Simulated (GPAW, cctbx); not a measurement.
# SrCoO₃: does the functional change the density? PBE and LDA

SrCoO₃ (space group Pm3̄m, No. 221), a = 3.838 Å. The same cell was run with PBE and LDA in GPAW, and the bars show how far three structure factors of the conventional cell lie from those by PBE. The cell and the atoms were relaxed with PBE first. The run is spin-polarised and started ferromagnetic. Core electrons are frozen as in free atoms.

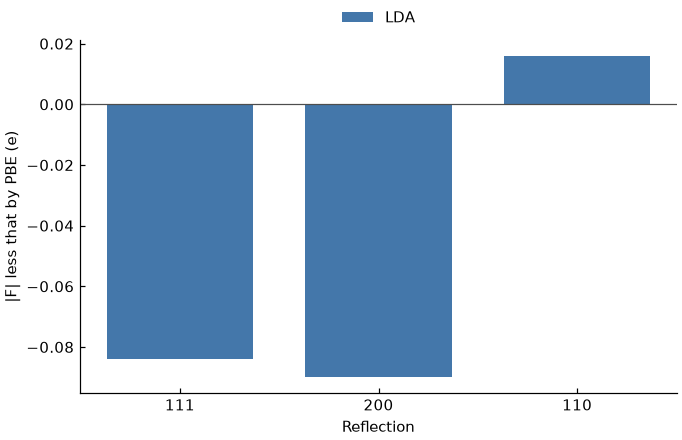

| functional | F(111) (e) | F(200) (e) | F(110) (e) |
| --- | --- | --- | --- |
| PBE | 24.953 | 60.577 | 46.104 |
| LDA | 24.869 | 60.487 | 46.120 |

The largest difference is −0.090 e, by LDA on 200. For comparison, bonding itself changes |F| of 200 by 0.369 e with PBE, so the choice of functional is a small correction to it.

Values given without a source come from calculations.

Wall times of the underlying runs (SrCoO3), on shared hosts:

| program | run | level | atoms | k-mesh | cutoff | hardware | runs | wall time |
| --- | --- | --- | --- | --- | --- | --- | --- | --- |
| GPAW | SCF and density | PBE, spin-polarised | 5 | 5×5×5 | 550 eV | 4 MPI ranks of Arm Neoverse V1 | 1 | 12 s |
| cctbx | structure factors | – | – | – | – | 1 thread of Arm Neoverse V1 | 2 | 0.3 to 0.32 s each |
| GPAW | SCF and density | LDA, spin-polarised | 5 | 5×5×5 | 550 eV | 4 MPI ranks of Arm Neoverse V1 | 1 | 11 s |

Each time is that of one step. Some steps read the files of earlier runs, which need not all be listed here.
